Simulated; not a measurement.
CH₅Ga: molecular dynamics (part 1 of 4)

CH₅Ga, computed with RKS PBE0/def2-SVP.

It belongs to a series of runs on one base structure; here: dynamics from the highest image of the converged band.

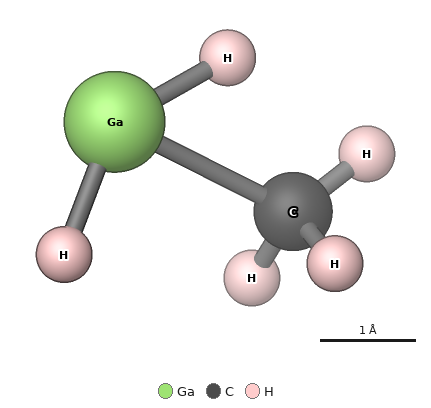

Fig. 1: The starting structure (ball-and-stick view, seen at a tilt). Sticks mark near contacts.

### Input file
```yaml
crystal:
  periodic: [false, false, false]
  atoms:
    - { symbol: Ga, position_ang: [0.397189, -0.061518, -0.515193] }
    - { symbol: C, position_ang: [1.178256, -0.017816, 1.65325] }
    - { symbol: H, position_ang: [0.446405, -0.653006, 2.176663] }
    - { symbol: H, position_ang: [2.196335, -0.339479, 1.913097] }
    - { symbol: H, position_ang: [1.044487, 1.039153, 1.932323] }
    - { symbol: H, position_ang: [1.780185, -0.473967, 0.050482] }
    - { symbol: H, position_ang: [-0.985456, 0.506633, -0.072921] }
basis:
  gaussian: { orbitals: def2-SVP }
hamiltonian:
  xc: pbe0
md:
  timestep: 0.5
  n_steps: 200
  ensemble: nve
  temperature: 100.0
  initial_velocities: maxwell_boltzmann
  seed: 2684
```

Launched with:
```bash
dft run input.yaml --threads 1 --pin off --max-ram 2048MiB --backend cpu --events-out ev --progress --plain --runs-dir out
```

### Output
```
Engine: dft, x86_64-unknown-linux-gnu
Functional definition: PBE0
  parameter a = 0.25
  parameter kappa = 0.804
  parameter beta = 0.06672455060314922
  exchange = (1 - a)*pbe_x(kappa = kappa, mu = beta*pi^2/3) + a*exact_x
  correlation = pbe_c(beta = beta)
777 factors; integrals over basis functions are off by at most 4.3e-4 eV
mean field evaluation 1: about -53469.7245 eV, gradient 5.3e1 eV
mean field evaluation 2: about -53452.3443 eV, gradient 8.3e1 eV
mean field evaluation 4: about -53477.3059 eV, gradient 4.4e0 eV
mean field evaluation 8: about -53477.3932 eV, gradient 1.3e-1 eV
mean field -53477.39322908 eV, -1965.2579528897 hartree, gradient 5.1e-5 eV, S^2 0.000000; 0 other end points of the search recorded, 0 dependent functions left out
the calculation of the forces begins
reference -53477.39325429 eV, -1965.2579538160 hartree; 21, 21 occupied and 50, 50 virtual orbitals, 777 factors
md step     0: t =     0.00 fs  T =   100.0 K  F+E_penalty+E_count = -53477.39322908 eV  E_kin = 0.064630 eV  conserved = -53477.32859908 eV  (25 SCF iters)
these checks for a lower state are left out or cut short: starts, cluster_reference, orbital_swaps, neighbouring_geometries, increment
777 factors; integrals over basis functions are off by at most 4.1e-4 eV
mean field evaluation 16: about -53477.3862 eV, gradient 5.0e-1 eV
mean field -53477.39019250 eV, -1965.2578412974 hartree, gradient 6.4e-6 eV, S^2 0.000000; 0 other end points of the search recorded, 0 dependent functions left out
the calculation of the forces begins
reference -53477.39021771 eV, -1965.2578422240 hartree; 21, 21 occupied and 50, 50 virtual orbitals, 777 factors
md step     1: t =     0.50 fs  T =    95.4 K  F+E_penalty+E_count = -53477.39019250 eV  E_kin = 0.061636 eV  conserved = -53477.32855674 eV  (27 SCF iters)
[... from here on the SCF iterations and repeated set-up lines of each step are left out, up to the last step ...]
md step     2: t =     1.00 fs  T =    82.8 K  F+E_penalty+E_count = -53477.38190716 eV  E_kin = 0.053513 eV  conserved = -53477.32839451 eV  (27 SCF iters)
md step     3: t =     1.50 fs  T =    66.3 K  F+E_penalty+E_count = -53477.37098321 eV  E_kin = 0.042819 eV  conserved = -53477.32816417 eV  (26 SCF iters)
md step     4: t =     2.00 fs  T =    51.2 K  F+E_penalty+E_count = -53477.36104679 eV  E_kin = 0.033090 eV  conserved = -53477.32795634 eV  (25 SCF iters)
md step     5: t =     2.50 fs  T =    42.5 K  F+E_penalty+E_count = -53477.35533803 eV  E_kin = 0.027478 eV  conserved = -53477.32786040 eV  (25 SCF iters)
md step     6: t =     3.00 fs  T =    42.4 K  F+E_penalty+E_count = -53477.35535061 eV  E_kin = 0.027435 eV  conserved = -53477.32791556 eV  (24 SCF iters)
md step     7: t =     3.50 fs  T =    49.7 K  F+E_penalty+E_count = -53477.36023757 eV  E_kin = 0.032149 eV  conserved = -53477.32808828 eV  (25 SCF iters)
md step     8: t =     4.00 fs  T =    60.4 K  F+E_penalty+E_count = -53477.36731309 eV  E_kin = 0.039019 eV  conserved = -53477.32829425 eV  (24 SCF iters)
md step     9: t =     4.50 fs  T =    69.5 K  F+E_penalty+E_count = -53477.37333220 eV  E_kin = 0.044886 eV  conserved = -53477.32844626 eV  (26 SCF iters)
md step    10: t =     5.00 fs  T =    73.3 K  F+E_penalty+E_count = -53477.37584121 eV  E_kin = 0.047348 eV  conserved = -53477.32849296 eV  (25 SCF iters)
md step    11: t =     5.50 fs  T =    70.5 K  F+E_penalty+E_count = -53477.37400557 eV  E_kin = 0.045576 eV  conserved = -53477.32842939 eV  (24 SCF iters)
md step    12: t =     6.00 fs  T =    62.6 K  F+E_penalty+E_count = -53477.36872609 eV  E_kin = 0.040440 eV  conserved = -53477.32828585 eV  (24 SCF iters)
md step    13: t =     6.50 fs  T =    52.7 K  F+E_penalty+E_count = -53477.36219255 eV  E_kin = 0.034083 eV  conserved = -53477.32810950 eV  (25 SCF iters)
md step    14: t =     7.00 fs  T =    45.2 K  F+E_penalty+E_count = -53477.35714839 eV  E_kin = 0.029199 eV  conserved = -53477.32794929 eV  (25 SCF iters)
md step    15: t =     7.50 fs  T =    43.7 K  F+E_penalty+E_count = -53477.35610865 eV  E_kin = 0.028263 eV  conserved = -53477.32784581 eV  (25 SCF iters)
md step    16: t =     8.00 fs  T =    50.9 K  F+E_penalty+E_count = -53477.36070526 eV  E_kin = 0.032881 eV  conserved = -53477.32782411 eV  (24 SCF iters)
md step    17: t =     8.50 fs  T =    67.1 K  F+E_penalty+E_count = -53477.37128281 eV  E_kin = 0.043394 eV  conserved = -53477.32788887 eV  (24 SCF iters)
md step    18: t =     9.00 fs  T =    91.0 K  F+E_penalty+E_count = -53477.38682542 eV  E_kin = 0.058803 eV  conserved = -53477.32802268 eV  (24 SCF iters)
md step    19: t =     9.50 fs  T =   119.2 K  F+E_penalty+E_count = -53477.40524163 eV  E_kin = 0.077053 eV  conserved = -53477.32818816 eV  (25 SCF iters)
md step    20: t =    10.00 fs  T =   148.0 K  F+E_penalty+E_count = -53477.42396859 eV  E_kin = 0.095634 eV  conserved = -53477.32833421 eV  (26 SCF iters)
md step    21: t =    10.50 fs  T =   173.9 K  F+E_penalty+E_count = -53477.44078981 eV  E_kin = 0.112383 eV  conserved = -53477.32840644 eV  (27 SCF iters)
md step    22: t =    11.00 fs  T =   195.5 K  F+E_penalty+E_count = -53477.45469010 eV  E_kin = 0.126327 eV  conserved = -53477.32836265 eV  (27 SCF iters)
md step    23: t =    11.50 fs  T =   214.0 K  F+E_penalty+E_count = -53477.46649476 eV  E_kin = 0.138302 eV  conserved = -53477.32819284 eV  (27 SCF iters)
md step    24: t =    12.00 fs  T =   233.7 K  F+E_penalty+E_count = -53477.47898872 eV  E_kin = 0.151054 eV  conserved = -53477.32793521 eV  (26 SCF iters)
md step    25: t =    12.50 fs  T =   260.9 K  F+E_penalty+E_count = -53477.49629031 eV  E_kin = 0.168617 eV  conserved = -53477.32767314 eV  (25 SCF iters)
md step    26: t =    13.00 fs  T =   301.8 K  F+E_penalty+E_count = -53477.52255537 eV  E_kin = 0.195053 eV  conserved = -53477.32750232 eV  (25 SCF iters)
md step    27: t =    13.50 fs  T =   360.6 K  F+E_penalty+E_count = -53477.56052292 eV  E_kin = 0.233043 eV  conserved = -53477.32748012 eV  (25 SCF iters)
md step    28: t =    14.00 fs  T =   438.0 K  F+E_penalty+E_count = -53477.61065490 eV  E_kin = 0.283063 eV  conserved = -53477.32759192 eV  (25 SCF iters)
md step    29: t =    14.50 fs  T =   531.6 K  F+E_penalty+E_count = -53477.67136065 eV  E_kin = 0.343598 eV  conserved = -53477.32776229 eV  (26 SCF iters)
md step    30: t =    15.00 fs  T =   637.9 K  F+E_penalty+E_count = -53477.74014668 eV  E_kin = 0.412246 eV  conserved = -53477.32790101 eV  (25 SCF iters)
md step    31: t =    15.50 fs  T =   753.6 K  F+E_penalty+E_count = -53477.81501006 eV  E_kin = 0.487060 eV  conserved = -53477.32795002 eV  (25 SCF iters)
md step    32: t =    16.00 fs  T =   878.0 K  F+E_penalty+E_count = -53477.89537094 eV  E_kin = 0.567468 eV  conserved = -53477.32790276 eV  (25 SCF iters)
md step    33: t =    16.50 fs  T =  1012.6 K  F+E_penalty+E_count = -53477.98222407 eV  E_kin = 0.654427 eV  conserved = -53477.32779677 eV  (25 SCF iters)
md step    34: t =    17.00 fs  T =  1160.3 K  F+E_penalty+E_count = -53478.07759872 eV  E_kin = 0.749906 eV  conserved = -53477.32769288 eV  (27 SCF iters)
md step    35: t =    17.50 fs  T =  1324.4 K  F+E_penalty+E_count = -53478.18363089 eV  E_kin = 0.855977 eV  conserved = -53477.32765411 eV  (27 SCF iters)
md step    36: t =    18.00 fs  T =  1506.8 K  F+E_penalty+E_count = -53478.30157988 eV  E_kin = 0.973852 eV  conserved = -53477.32772789 eV  (27 SCF iters)
md step    37: t =    18.50 fs  T =  1706.8 K  F+E_penalty+E_count = -53478.43106654 eV  E_kin = 1.103132 eV  conserved = -53477.32793455 eV  (25 SCF iters)
md step    38: t =    19.00 fs  T =  1920.9 K  F+E_penalty+E_count = -53478.56971453 eV  E_kin = 1.241450 eV  conserved = -53477.32826486 eV  (25 SCF iters)
md step    39: t =    19.50 fs  T =  2142.3 K  F+E_penalty+E_count = -53478.71326134 eV  E_kin = 1.384580 eV  conserved = -53477.32868125 eV  (25 SCF iters)
md step    40: t =    20.00 fs  T =  2362.6 K  F+E_penalty+E_count = -53478.85610464 eV  E_kin = 1.526975 eV  conserved = -53477.32913001 eV  (25 SCF iters)
md step    41: t =    20.50 fs  T =  2572.5 K  F+E_penalty+E_count = -53478.99213987 eV  E_kin = 1.662597 eV  conserved = -53477.32954335 eV  (24 SCF iters)
md step    42: t =    21.00 fs  T =  2763.3 K  F+E_penalty+E_count = -53479.11575971 eV  E_kin = 1.785897 eV  conserved = -53477.32986239 eV  (25 SCF iters)
md step    43: t =    21.50 fs  T =  2928.6 K  F+E_penalty+E_count = -53479.22277461 eV  E_kin = 1.892730 eV  conserved = -53477.33004447 eV  (25 SCF iters)
md step    44: t =    22.00 fs  T =  3065.1 K  F+E_penalty+E_count = -53479.31106708 eV  E_kin = 1.980992 eV  conserved = -53477.33007471 eV  (25 SCF iters)
md step    45: t =    22.50 fs  T =  3173.1 K  F+E_penalty+E_count = -53479.38078452 eV  E_kin = 2.050804 eV  conserved = -53477.32998043 eV  (25 SCF iters)
md step    46: t =    23.00 fs  T =  3255.6 K  F+E_penalty+E_count = -53479.43389803 eV  E_kin = 2.104069 eV  conserved = -53477.32982858 eV  (25 SCF iters)
md step    47: t =    23.50 fs  T =  3316.5 K  F+E_penalty+E_count = -53479.47317021 eV  E_kin = 2.143468 eV  conserved = -53477.32970194 eV  (25 SCF iters)
md step    48: t =    24.00 fs  T =  3359.5 K  F+E_penalty+E_count = -53479.50089529 eV  E_kin = 2.171234 eV  conserved = -53477.32966168 eV  (25 SCF iters)
md step    49: t =    24.50 fs  T =  3385.8 K  F+E_penalty+E_count = -53479.51797982 eV  E_kin = 2.188264 eV  conserved = -53477.32971564 eV  (25 SCF iters)
md step    50: t =    25.00 fs  T =  3394.7 K  F+E_penalty+E_count = -53479.52382683 eV  E_kin = 2.194008 eV  conserved = -53477.32981886 eV  (22 SCF iters)
md step    51: t =    25.50 fs  T =  3384.1 K  F+E_penalty+E_count = -53479.51703685 eV  E_kin = 2.187140 eV  conserved = -53477.32989701 eV  (23 SCF iters)
md step    52: t =    26.00 fs  T =  3352.3 K  F+E_penalty+E_count = -53479.49651324 eV  E_kin = 2.166619 eV  conserved = -53477.32989432 eV  (23 SCF iters)
md step    53: t =    26.50 fs  T =  3299.7 K  F+E_penalty+E_count = -53479.46235683 eV  E_kin = 2.132566 eV  conserved = -53477.32979074 eV  (23 SCF iters)
md step    54: t =    27.00 fs  T =  3228.5 K  F+E_penalty+E_count = -53479.41620866 eV  E_kin = 2.086604 eV  conserved = -53477.32960436 eV  (23 SCF iters)
md step    55: t =    27.50 fs  T =  3143.5 K  F+E_penalty+E_count = -53479.36099720 eV  E_kin = 2.031618 eV  conserved = -53477.32937870 eV  (22 SCF iters)
md step    56: t =    28.00 fs  T =  3049.8 K  F+E_penalty+E_count = -53479.30027735 eV  E_kin = 1.971110 eV  conserved = -53477.32916701 eV  (22 SCF iters)
md step    57: t =    28.50 fs  T =  2952.8 K  F+E_penalty+E_count = -53479.23741652 eV  E_kin = 1.908402 eV  conserved = -53477.32901472 eV  (22 SCF iters)
md step    58: t =    29.00 fs  T =  2856.1 K  F+E_penalty+E_count = -53479.17487171 eV  E_kin = 1.845921 eV  conserved = -53477.32895118 eV  (23 SCF iters)
md step    59: t =    29.50 fs  T =  2761.5 K  F+E_penalty+E_count = -53479.11372428 eV  E_kin = 1.784741 eV  conserved = -53477.32898298 eV  (23 SCF iters)
md step    60: t =    30.00 fs  T =  2668.2 K  F+E_penalty+E_count = -53479.05357187 eV  E_kin = 1.724478 eV  conserved = -53477.32909410 eV  (23 SCF iters)
md step    61: t =    30.50 fs  T =  2573.9 K  F+E_penalty+E_count = -53478.99278335 eV  E_kin = 1.663534 eV  conserved = -53477.32924946 eV  (22 SCF iters)
md step    62: t =    31.00 fs  T =  2475.1 K  F+E_penalty+E_count = -53478.92905637 eV  E_kin = 1.599655 eV  conserved = -53477.32940180 eV  (23 SCF iters)
md step    63: t =    31.50 fs  T =  2368.4 K  F+E_penalty+E_count = -53478.86017194 eV  E_kin = 1.530673 eV  conserved = -53477.32949896 eV  (23 SCF iters)
md step    64: t =    32.00 fs  T =  2251.8 K  F+E_penalty+E_count = -53478.78481553 eV  E_kin = 1.455321 eV  conserved = -53477.32949498 eV  (23 SCF iters)
md step    65: t =    32.50 fs  T =  2125.8 K  F+E_penalty+E_count = -53478.70328444 eV  E_kin = 1.373920 eV  conserved = -53477.32936435 eV  (24 SCF iters)
md step    66: t =    33.00 fs  T =  1994.0 K  F+E_penalty+E_count = -53478.61784752 eV  E_kin = 1.288728 eV  conserved = -53477.32911958 eV  (24 SCF iters)
md step    67: t =    33.50 fs  T =  1862.4 K  F+E_penalty+E_count = -53478.53251292 eV  E_kin = 1.203695 eV  conserved = -53477.32881790 eV  (23 SCF iters)
md step    68: t =    34.00 fs  T =  1738.5 K  F+E_penalty+E_count = -53478.45212286 eV  E_kin = 1.123576 eV  conserved = -53477.32854637 eV  (24 SCF iters)
md step    69: t =    34.50 fs  T =  1628.7 K  F+E_penalty+E_count = -53478.38103180 eV  E_kin = 1.052650 eV  conserved = -53477.32838191 eV  (23 SCF iters)
md step    70: t =    35.00 fs  T =  1537.4 K  F+E_penalty+E_count = -53478.32196082 eV  E_kin = 0.993612 eV  conserved = -53477.32834881 eV  (24 SCF iters)
md step    71: t =    35.50 fs  T =  1465.6 K  F+E_penalty+E_count = -53478.27563301 eV  E_kin = 0.947220 eV  conserved = -53477.32841324 eV  (24 SCF iters)
md step    72: t =    36.00 fs  T =  1412.4 K  F+E_penalty+E_count = -53478.24133282 eV  E_kin = 0.912830 eV  conserved = -53477.32850254 eV  (24 SCF iters)
md step    73: t =    36.50 fs  T =  1376.3 K  F+E_penalty+E_count = -53478.21802164 eV  E_kin = 0.889471 eV  conserved = -53477.32855106 eV  (24 SCF iters)
md step    74: t =    37.00 fs  T =  1356.7 K  F+E_penalty+E_count = -53478.20535738 eV  E_kin = 0.876829 eV  conserved = -53477.32852882 eV  (23 SCF iters)
md step    75: t =    37.50 fs  T =  1355.0 K  F+E_penalty+E_count = -53478.20417830 eV  E_kin = 0.875732 eV  conserved = -53477.32844583 eV  (24 SCF iters)
md step    76: t =    38.00 fs  T =  1374.1 K  F+E_penalty+E_count = -53478.21638786 eV  E_kin = 0.888057 eV  conserved = -53477.32833070 eV  (24 SCF iters)
md step    77: t =    38.50 fs  T =  1417.7 K  F+E_penalty+E_count = -53478.24448429 eV  E_kin = 0.916268 eV  conserved = -53477.32821592 eV  (24 SCF iters)
md step    78: t =    39.00 fs  T =  1489.8 K  F+E_penalty+E_count = -53478.29099853 eV  E_kin = 0.962871 eV  conserved = -53477.32812746 eV  (24 SCF iters)
md step    79: t =    39.50 fs  T =  1593.5 K  F+E_penalty+E_count = -53478.35799146 eV  E_kin = 1.029901 eV  conserved = -53477.32809028 eV  (24 SCF iters)
md step    80: t =    40.00 fs  T =  1730.5 K  F+E_penalty+E_count = -53478.44655026 eV  E_kin = 1.118407 eV  conserved = -53477.32814305 eV  (22 SCF iters)
md step    81: t =    40.50 fs  T =  1899.7 K  F+E_penalty+E_count = -53478.55610354 eV  E_kin = 1.227757 eV  conserved = -53477.32834665 eV  (22 SCF iters)
md step    82: t =    41.00 fs  T =  2096.1 K  F+E_penalty+E_count = -53478.68349714 eV  E_kin = 1.354739 eV  conserved = -53477.32875822 eV  (23 SCF iters)
md step    83: t =    41.50 fs  T =  2309.8 K  F+E_penalty+E_count = -53478.82219014 eV  E_kin = 1.492801 eV  conserved = -53477.32938962 eV  (22 SCF iters)
md step    84: t =    42.00 fs  T =  2525.3 K  F+E_penalty+E_count = -53478.96223532 eV  E_kin = 1.632076 eV  conserved = -53477.33015927 eV  (22 SCF iters)
md step    85: t =    42.50 fs  T =  2724.3 K  F+E_penalty+E_count = -53479.09162574 eV  E_kin = 1.760726 eV  conserved = -53477.33089971 eV  (22 SCF iters)
md step    86: t =    43.00 fs  T =  2889.4 K  F+E_penalty+E_count = -53479.19883724 eV  E_kin = 1.867410 eV  conserved = -53477.33142746 eV  (22 SCF iters)
md step    87: t =    43.50 fs  T =  3007.8 K  F+E_penalty+E_count = -53479.27554628 eV  E_kin = 1.943915 eV  conserved = -53477.33163178 eV  (22 SCF iters)
md step    88: t =    44.00 fs  T =  3074.0 K  F+E_penalty+E_count = -53479.31824086 eV  E_kin = 1.986716 eV  conserved = -53477.33152522 eV  (22 SCF iters)
md step    89: t =    44.50 fs  T =  3089.6 K  F+E_penalty+E_count = -53479.32803073 eV  E_kin = 1.996811 eV  conserved = -53477.33121988 eV  (22 SCF iters)
md step    90: t =    45.00 fs  T =  3060.7 K  F+E_penalty+E_count = -53479.30900812 eV  E_kin = 1.978154 eV  conserved = -53477.33085431 eV  (21 SCF iters)
md step    91: t =    45.50 fs  T =  2995.1 K  F+E_penalty+E_count = -53479.26622909 eV  E_kin = 1.935711 eV  conserved = -53477.33051851 eV  (21 SCF iters)
md step    92: t =    46.00 fs  T =  2899.8 K  F+E_penalty+E_count = -53479.20438405 eV  E_kin = 1.874157 eV  conserved = -53477.33022710 eV  (22 SCF iters)
md step    93: t =    46.50 fs  T =  2781.4 K  F+E_penalty+E_count = -53479.12754701 eV  E_kin = 1.797599 eV  conserved = -53477.32994772 eV  (21 SCF iters)
md step    94: t =    47.00 fs  T =  2645.9 K  F+E_penalty+E_count = -53479.03966338 eV  E_kin = 1.710023 eV  conserved = -53477.32963996 eV  (22 SCF iters)
md step    95: t =    47.50 fs  T =  2500.2 K  F+E_penalty+E_count = -53478.94516980 eV  E_kin = 1.615882 eV  conserved = -53477.32928745 eV  (22 SCF iters)
md step    96: t =    48.00 fs  T =  2352.4 K  F+E_penalty+E_count = -53478.84925465 eV  E_kin = 1.520348 eV  conserved = -53477.32890688 eV  (22 SCF iters)
md step    97: t =    48.50 fs  T =  2211.2 K  F+E_penalty+E_count = -53478.75761049 eV  E_kin = 1.429071 eV  conserved = -53477.32853998 eV  (22 SCF iters)
md step    98: t =    49.00 fs  T =  2085.0 K  F+E_penalty+E_count = -53478.67579066 eV  E_kin = 1.347553 eV  conserved = -53477.32823759 eV  (22 SCF iters)
md step    99: t =    49.50 fs  T =  1981.1 K  F+E_penalty+E_count = -53478.60841221 eV  E_kin = 1.280369 eV  conserved = -53477.32804313 eV  (23 SCF iters)
md step   100: t =    50.00 fs  T =  1903.9 K  F+E_penalty+E_count = -53478.55846536 eV  E_kin = 1.230487 eV  conserved = -53477.32797876 eV  (22 SCF iters)
md step   101: t =    50.50 fs  T =  1855.0 K  F+E_penalty+E_count = -53478.52694031 eV  E_kin = 1.198899 eV  conserved = -53477.32804113 eV  (23 SCF iters)
md step   102: t =    51.00 fs  T =  1833.0 K  F+E_penalty+E_count = -53478.51285903 eV  E_kin = 1.184655 eV  conserved = -53477.32820446 eV  (22 SCF iters)
md step   103: t =    51.50 fs  T =  1833.9 K  F+E_penalty+E_count = -53478.51366600 eV  E_kin = 1.185236 eV  conserved = -53477.32843030 eV  (23 SCF iters)
md step   104: t =    52.00 fs  T =  1852.3 K  F+E_penalty+E_count = -53478.52583075 eV  E_kin = 1.197154 eV  conserved = -53477.32867721 eV  (25 SCF iters)
md step   105: t =    52.50 fs  T =  1882.4 K  F+E_penalty+E_count = -53478.54550167 eV  E_kin = 1.216591 eV  conserved = -53477.32891020 eV  (25 SCF iters)
md step   106: t =    53.00 fs  T =  1918.6 K  F+E_penalty+E_count = -53478.56907320 eV  E_kin = 1.239967 eV  conserved = -53477.32910667 eV  (25 SCF iters)
md step   107: t =    53.50 fs  T =  1956.2 K  F+E_penalty+E_count = -53478.59355739 eV  E_kin = 1.264294 eV  conserved = -53477.32926309 eV  (25 SCF iters)
md step   108: t =    54.00 fs  T =  1991.7 K  F+E_penalty+E_count = -53478.61665032 eV  E_kin = 1.287250 eV  conserved = -53477.32940028 eV  (25 SCF iters)
```

Run time: the PBE0/def2-SVP dynamics run behind this (7 atoms in its input) took 3.7 min of wall time on one thread of Intel Xeon 6975P-C (Granite Rapids), with a peak memory of 0.14 GiB. The host was shared, so the time is rough. The program was a development build.
